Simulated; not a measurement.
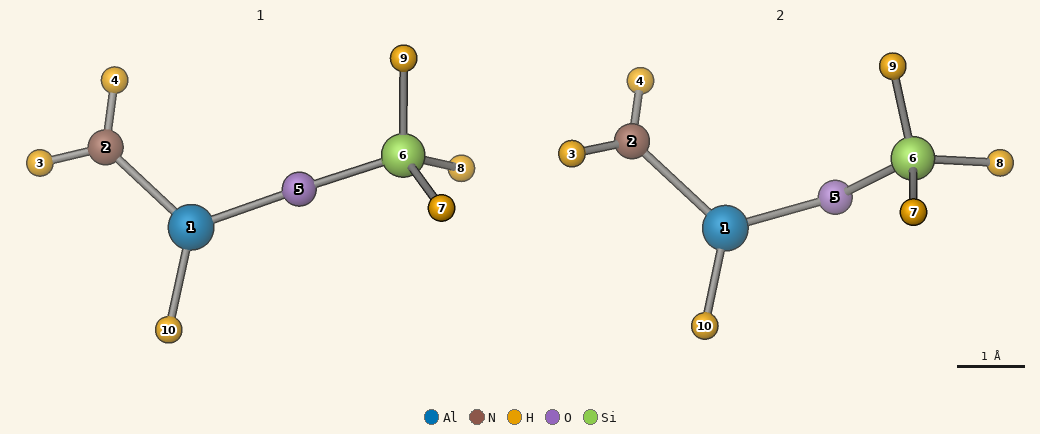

Two geometries of AlSiNH6O, drawn at one scale. One is the start of a relaxation, the other its converged end. The picture is a ball-and-stick view, seen face on.

The calculation used RKS BLYP-D4/cc-pVDZ. (no spin polarisation; force threshold 0.02 eV/Å; at most 40 steps)

Which geometry has the lower energy?

Answer. Structure 1 is the relaxed one. The run prepares the start of a later molecular dynamics calculation, from a guessed geometry. After 15 accepted moves (17 points after the start) the energy has fallen by 45.8 kJ/mol. Largest force component: 2 eV/Å at the start, 0.015 eV/Å at the end. The line search rejected the trial steps at points 8, 11 of the run, counted from 0. The forces were under the threshold at step 9 (counted from 0), but the run went on from there. The largest move after the best rigid fit is that of O5, 0.86 Å. By element the largest moves are O 0.86 Å, H 0.83 Å, Al 0.28 Å, N 0.20 Å, Si 0.19 Å. Some distances before and after: Al1–N2 1.920 → 1.792 Å, Si6–H7 1.460 → 1.509 Å, Al1–O5 1.780 → 1.735 Å, N2–H3 1.060 → 1.024 Å. Bond angles that change, for instance: Al1–O5–Si6 125.0° → 174.2°, H3–N2–H4 120.0° → 110.0°, Al1–N2–H4 120.0° → 125.8°.

The BLYP-D4/cc-pVDZ relaxation behind this (10 atoms in its input) needed 35 s of wall time on 2 threads of Arm Neoverse V1, with a peak memory of 0.15 GiB. Launch command: `dft run input.yaml --threads 2 --pin off --max-ram 3072MiB --backend cpu --events-out ev --progress --plain --runs-dir out`. The host was shared, and the program was a development build.
